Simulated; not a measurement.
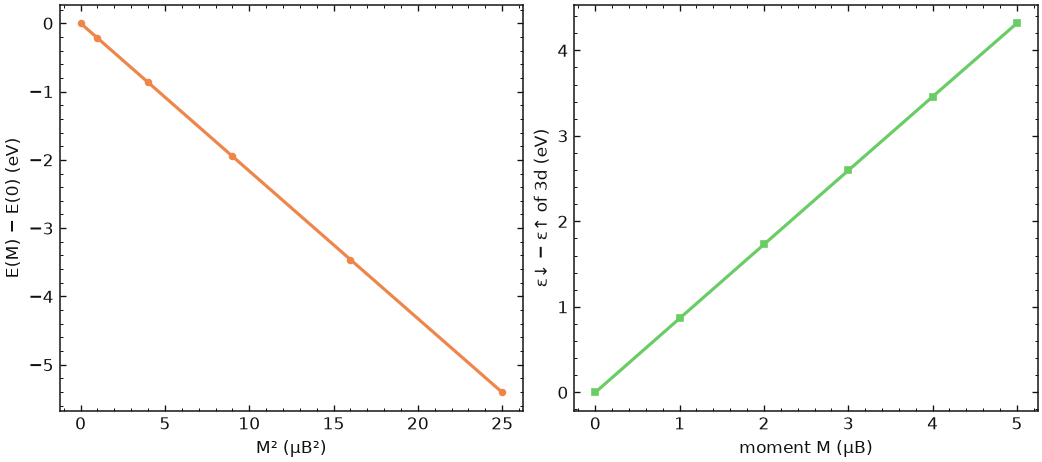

For Mn⁺ in [Ar] 3d5 4s1, the spin moment of the 3d shell is fixed at a series of values. All numbers are computed, not measured: scalar-relativistic Kohn-Sham, LDA (Slater exchange, Perdew-Wang correlation), spin-polarised, spherical densities, finite nucleus (the in-house radial solver). The plot shows the energy and the exchange splitting.

**What is the spin-polarisation energy, and which exchange integral follows?**

The energy falls with the moment, to −5.40 eV at M = 5 μB, the largest moment run, in line with Hund's first rule (at fractional spins the functional's fractional-spin error adds to the fall). A fit E = −I M²/4 gives an exchange integral I of about 0.86 eV, and the exchange splitting grows nearly in proportion to M, to 4.32 eV (0.86 eV per μB).

Run times: 6 timed runs behind this took 0.13 to 0.15 s of wall time each (median 0.15 s), on one thread (processor not recorded).
